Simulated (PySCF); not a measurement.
C$_{6}$H$_{11}$FO: NMR shielding calculation

- system: C$_{6}$H$_{11}$FO
- method: GIAO PBE0/pcSseg-1 NMR shielding, non-relativistic, IEF-PCM tetrahydrofuran (PySCF 2.14.0)

The geometry comes from this level: PBE0-D3(BJ)/def2-SVP. It belongs to a series of runs on one base structure; here: solvent tetrahydrofuran. Figures and captions count atoms from 1; the log counts them from 0 in places.

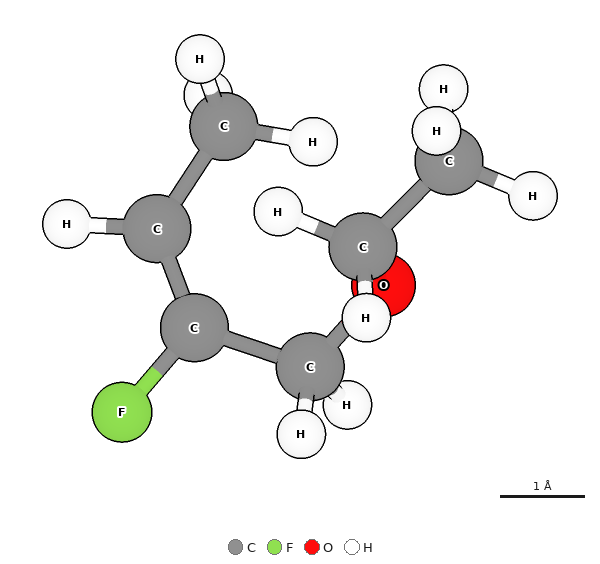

**Figure 1.** The input geometry (ball-and-stick view, seen at a tilt). Bond lengths as drawn: C–C 1.33 to 1.51 Å, C–F 1.35 Å, C–H 1.10 to 1.11 Å and C–O 1.39 to 1.41 Å.

Input:
```
{"job": {"kind": "nmr", "xc": "PBE0", "basis": "pcSseg-1", "solvent": "tetrahydrofuran", "pop": false}, "charge": 0, "multiplicity": 1}
C      1.719491     0.629215     1.051097
C      1.846743     0.909897    -0.409404
C      1.267049     0.247260    -1.410403
F      1.545338     0.607239    -2.677123
C      0.316881    -0.922236    -1.401746
O     -0.461350    -1.057263    -0.256126
C     -1.486669    -0.100684    -0.137795
C     -2.263134    -0.374865     1.125939
H      1.263329     1.482918     1.580679
H      2.714829     0.479940     1.500621
H      1.111463    -0.262190     1.245884
H      2.495019     1.738091    -0.716980
H      0.888413    -1.859574    -1.513584
H     -0.311222    -0.824223    -2.310794
H     -2.150216    -0.156627    -1.024905
H     -1.062633     0.922075    -0.120856
H     -3.092086     0.340186     1.231623
H     -1.614081    -0.284128     2.009633
H     -2.679123    -1.393047     1.110856
```

The first line tells a small driver script what to run in PySCF; the rest is the geometry in Å.

Launched with:
```bash
OMP_NUM_THREADS=1 python <driver script> task.json out
```

The program's output:
```
coarse grid: 15512 points
cycle   1  E = -409.6327487202  dE =  8.809e-01  |g| = 6.880e-01  |ddm| = 3.715e+00
cycle   2  E = -409.5529954318  dE =  7.975e-02  |g| = 9.581e-01  |ddm| = 1.296e+00
cycle   3  E = -409.7203012026  dE = -1.673e-01  |g| = 9.918e-02  |ddm| = 8.320e-01
cycle   4  E = -409.7221662565  dE = -1.865e-03  |g| = 3.948e-02  |ddm| = 1.012e-01
cycle   5  E = -409.7224699399  dE = -3.037e-04  |g| = 1.029e-02  |ddm| = 3.223e-02
cycle   6  E = -409.7224885032  dE = -1.856e-05  |g| = 3.972e-03  |ddm| = 1.021e-02
cycle   7  E = -409.7224920205  dE = -3.517e-06  |g| = 4.799e-04  |ddm| = 2.988e-03
final grid: 149152 points
cycle   8  E = -409.7883872109  dE = -4.472e-05  |g| = 1.162e-02  |ddm| = 2.989e-02
cycle   9  E = -409.7883667258  dE =  2.049e-05  |g| = 1.603e-02  |ddm| = 1.783e-02
cycle  10  E = -409.7884140834  dE = -4.736e-05  |g| = 1.343e-03  |ddm| = 1.078e-02
cycle  11  E = -409.7884144505  dE = -3.671e-07  |g| = 1.476e-04  |ddm| = 1.265e-03
cycle  12  E = -409.7884144547  dE = -4.165e-09  |g| = 6.780e-05  |ddm| = 1.996e-04
cycle  13  E = -409.7884144555  dE = -8.012e-10  |g| = 2.006e-05  |ddm| = 6.628e-05
```

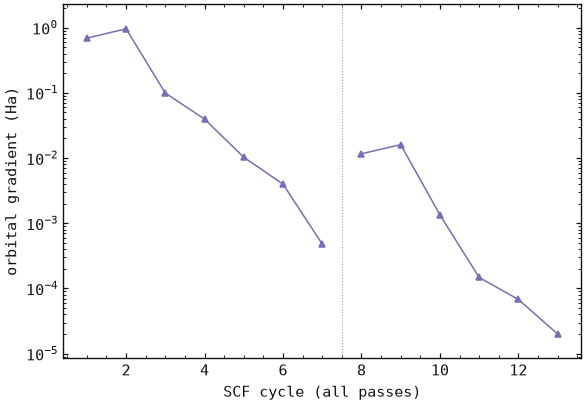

**Figure 2.** Convergence of the self-consistent field: orbital gradient against the SCF cycle. The dotted line marks the change from a coarse to the final integration grid. The first 7 cycles use a coarse grid, the final grid takes over at cycle 8, and the field converges after 13 cycles in all.

```
converged SCF energy = -409.7884144555

GIAO shielding tensors (ppm)
atom      isotropic    diamagn.    paramagn.     s11        s22        s33       span
  0 C      175.024     250.506     -75.482    161.133    179.332    184.608     23.474
  1 C       74.097     257.597    -183.499    -23.679     91.375    154.596    178.275
  2 C       21.225     257.945    -236.720    -81.892     71.419     74.149    156.040
  3 F      289.665     476.237    -186.571    223.214    305.903    339.879    116.665
  4 C      113.860     243.476    -129.616     84.077    100.180    157.324     73.246
  5 O      294.535     400.791    -106.256    276.528    293.651    313.425     36.896
  6 C      118.620     247.844    -129.223     82.254    107.070    166.537     84.282
  7 C      167.945     247.246     -79.301    153.154    166.056    184.626     31.472
  8 H       29.595      30.685      -1.090     26.152     27.076     35.556      9.404
  9 H       29.698      28.073       1.625     25.110     27.058     36.927     11.817
 10 H       28.583      33.105      -4.522     22.757     29.138     33.854     11.098
 11 H       25.793      29.256      -3.463     22.962     25.871     28.546      5.584
 12 H       26.416      27.902      -1.486     22.313     25.726     31.210      8.897
 13 H       27.507      29.241      -1.734     22.831     27.749     31.942      9.110
 14 H       28.103      30.660      -2.557     23.973     27.470     32.866      8.893
 15 H       27.624      33.680      -6.056     23.470     28.986     30.416      6.946
 16 H       30.116      27.770       2.345     26.177     27.081     37.088     10.911
 17 H       29.943      30.573      -0.630     25.455     29.435     34.939      9.484
 18 H       29.889      28.392       1.497     26.035     27.723     35.908      9.873
```

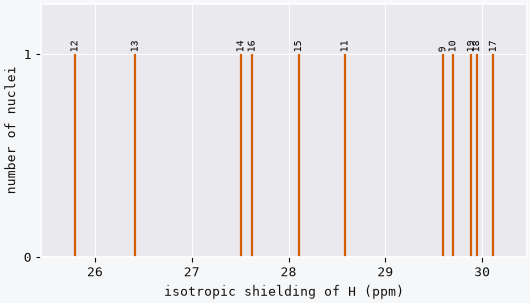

**Figure 3.** Isotropic shieldings of the hydrogen nuclei in this fixed geometry, labelled by atom number; shielding grows to the right, so chemical shift grows to the left. The least shielded is H12 (25.8 ppm), the most shielded H17 (30.1 ppm).

Results in brief:

```json
{"quantity": "outcome", "value": "converged"}
{"quantity": "total energy", "value": "−409.788414 hartree"}
{"quantity": "HOMO", "value": "−6.92 eV"}
{"quantity": "LUMO", "value": "0.60 eV"}
{"quantity": "dipole moment", "value": "1.47 D"}
{"quantity": "isotropic shielding, C", "value": "21.2 to 175.0 ppm"}
{"quantity": "isotropic shielding, F", "value": "289.7 ppm"}
{"quantity": "isotropic shielding, O", "value": "294.5 ppm"}
{"quantity": "isotropic shielding, H", "value": "25.8 to 30.1 ppm"}
{"quantity": "hardware", "value": "1 CPU thread, shared host"}
{"quantity": "wall time", "value": "77 s"}
{"quantity": "peak memory", "value": "0.99 GiB"}
```
